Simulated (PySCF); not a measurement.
# C4H8Pt (Pt(C2H4)2): what the fields show

The calculation's input:

```
mol = gto.M(atom='''
Pt    -0.00000     0.00000     0.00000
C      0.49876     0.49876     2.02581
C     -0.49876    -0.49876     2.02581
H      0.23971     1.55775     2.20226
H      1.55775     0.23971     2.20226
H     -1.55775    -0.23971     2.20226
H     -0.23971    -1.55775     2.20226
C      0.49876    -0.49876    -2.02581
C     -0.49876     0.49876    -2.02581
H      0.23971    -1.55775    -2.20226
H      1.55775    -0.23971    -2.20226
H     -1.55775     0.23971    -2.20226
H     -0.23971     1.55775    -2.20226''',
    basis={'Pt': 'def2-SVP', 'C': 'def2-SVP', 'H': 'def2-SVP'},
    ecp={'Pt': 'def2-SVP'},
    charge=0, spin=0)
mf = dft.RKS(mol, xc='B88,P86')
mf.grids.atom_grid = (75, 302)  # f atoms: at least (60, 302), unpruned
mf = mf.density_fit()  # Pt def2-universal-JKFIT, C def2-universal-JKFIT, H def2-universal-JKFIT
mf.conv_tol = 1e-09; mf.max_cycle = 55
mf.kernel(dm0)
```

Command:

```sh
OMP_NUM_THREADS=2 python run.py
```

Core potentials replace the inner electrons of Pt.

Theory: RKS BP86, Pt def2-SVP with ECP60, C def2-SVP, H def2-SVP; non-relativistic Hamiltonian with scalar-relativistic core potentials where named; density fitting in PySCF 2.14.0.

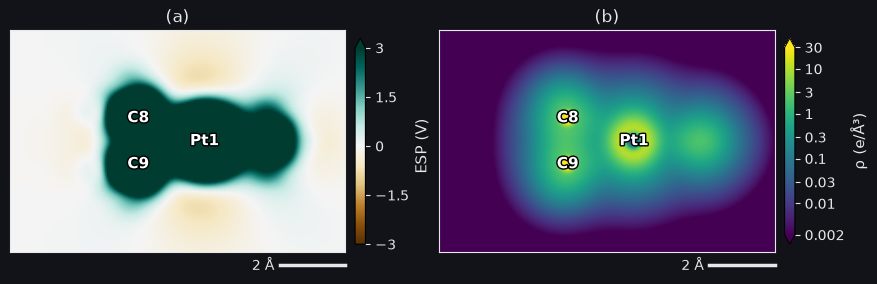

Figure 1. (a) electrostatic potential; (b) electron density on the plane of atoms C8, Pt1 and C9.

Interpret the plot.

The section cuts through Pt and C sites.
C–C (1.41 Å): ρ at the midpoint is about 2 e/Å³.
C–Pt (2.15 Å): the density is about 0.78 e/Å³ at the midpoint.
In this plane, outside the dense part of the molecule, the potential is most negative (−0.8 V) near Pt1.

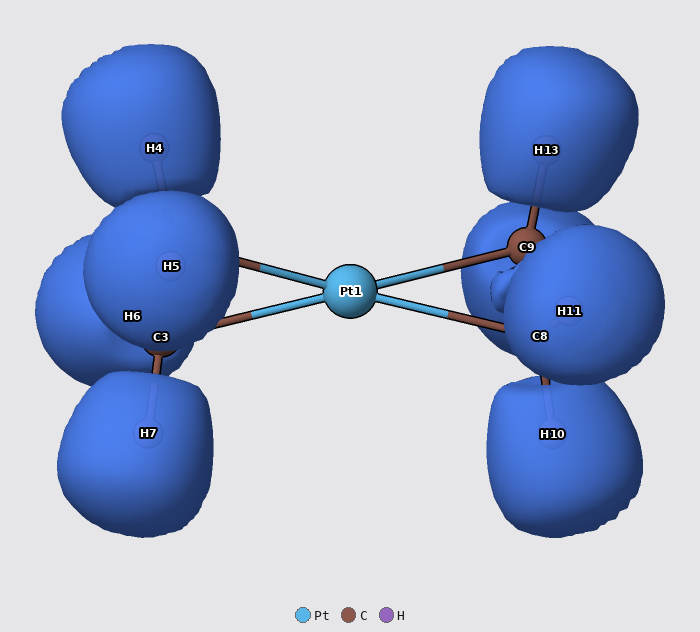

Figure 2. Isosurface of the ELF at 0.8 (blue), seen across its widest extent. Only the valence region is drawn (cores and ρ < 0.01 e/Å³ removed).

Where are the electrons localised?

At this value the surface marks out two regions between bonded C–C atoms (shared pairs) and eight regions around hydrogen nuclei. Along the contacts the grid gives the following. C–C (1.41 Å): the ELF peaks at about 0.95 between the atoms: a covalent bond. C–Pt (2.15 Å): the ELF peaks at about 0.70 in the valence shell of C, 0.8 Å from its nucleus, and is about 0.30 at the midpoint.

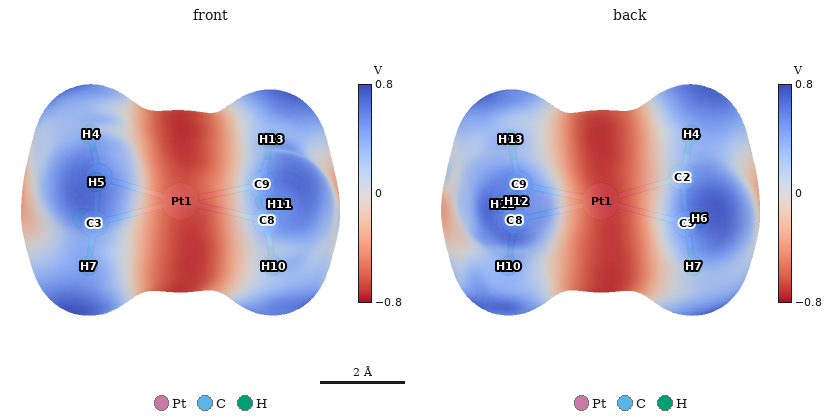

Figure 3. The molecular electrostatic potential painted on the density surface at 0.002 e/bohr³, seen from the front and from behind; the colour scale runs from red (negative) to blue (positive).

Describe the electrostatic potential map.

The most negative region (about −0.7 V, or −16 kcal/mol for a unit charge) lies over Pt1, the most positive (about +0.7 V, or +16 kcal/mol for a unit charge) over the H atoms.

How polar is the molecule by this calculation?

Its dipole moment is zero.

The PySCF run behind this (13 atoms in its input) took 42 s on 2 threads of Intel Xeon Platinum 8375C (Ice Lake). The host was shared, so the time is rough.
